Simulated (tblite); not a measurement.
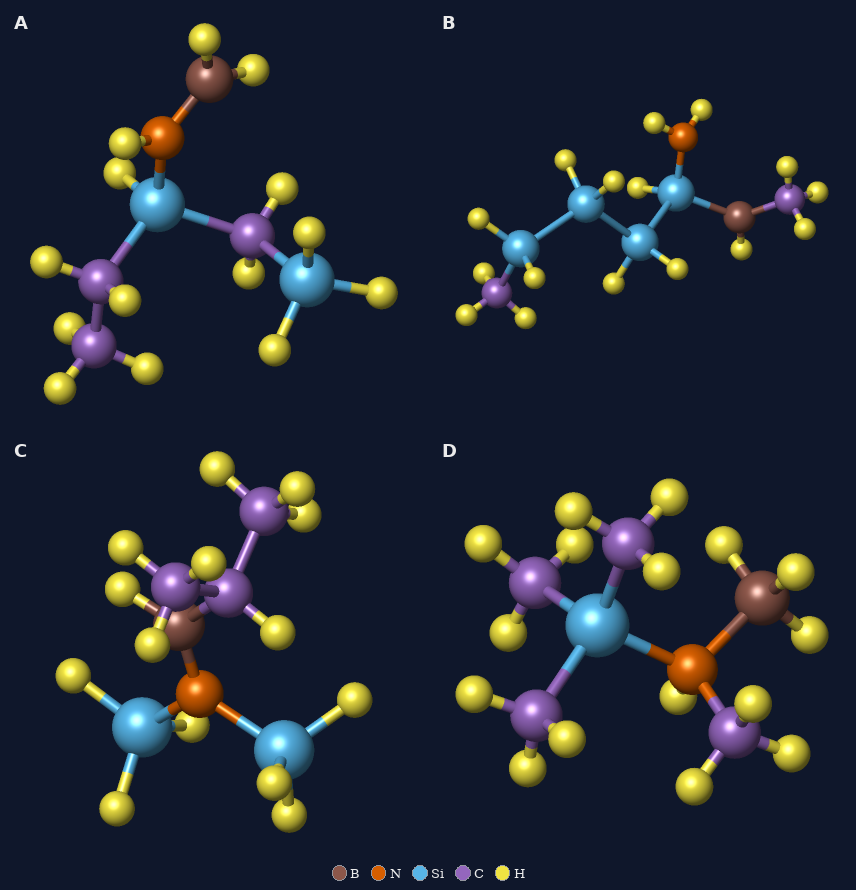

The picture comes from a calculation with tblite.

### Which panel belongs to which SMILES?
(1) [BH3-][N@@H+](C)[Si](C)(C)C
(2) CC(C)BN([SiH3])[SiH3]
(3) BN[Si@H](CC)C[SiH3]
(4) CB[Si@H](N)[SiH2][SiH2][SiH2]C

A is (3), B is (4), C is (2), D is (1).

Run times: 4 timed runs behind this (inputs of 21 to 24 atoms) took 1.4 to 2.9 s of wall time each, on one thread of Arm Neoverse N1. The hosts were shared, so the times are rough.
